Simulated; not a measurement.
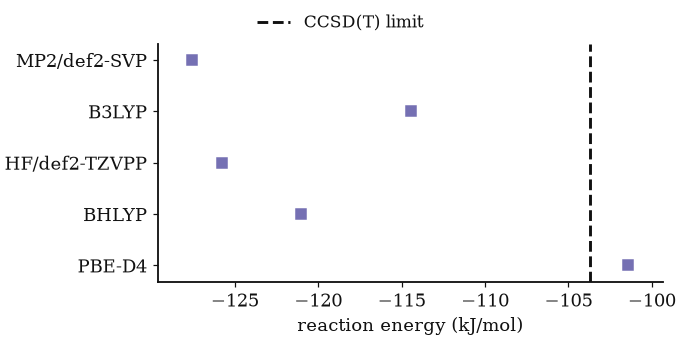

Electronic reaction energy of CH₅BOSi ([SiH3]B1CO1) + NH₃ (N) → CH₄BNO (NB1CO1) + SiH₄ ([SiH4]) (SMILES in brackets) at several levels (functionals in def2-TZVPP unless a basis is named), isolated molecules at PBE0-D4 triple-zeta geometries, minima by their frequencies, no zero-point or thermal terms. The line is frozen-core CCSD(T) at the basis limit (MP2 extrapolated from triple and quadruple zeta, plus CCSD(T) less MP2 in a smaller set). No dispersion term is added to B3LYP and BHLYP. The distance of MP2/def2-SVP to the limit includes basis error.

What do zero-point energy and temperature add?

Zero-point change −2.1 kJ/mol; at 298.15 K and 1 bar the CCSD(T) limit plus thermal terms gives an enthalpy of reaction of −108.8 and a free energy of −101.3 kJ/mol (harmonic PBE0-D4 modes, ideal gas).

What range do the values span, the line included?

From −127.5 kJ/mol (MP2/def2-SVP) to −101.4 kJ/mol (PBE-D4).
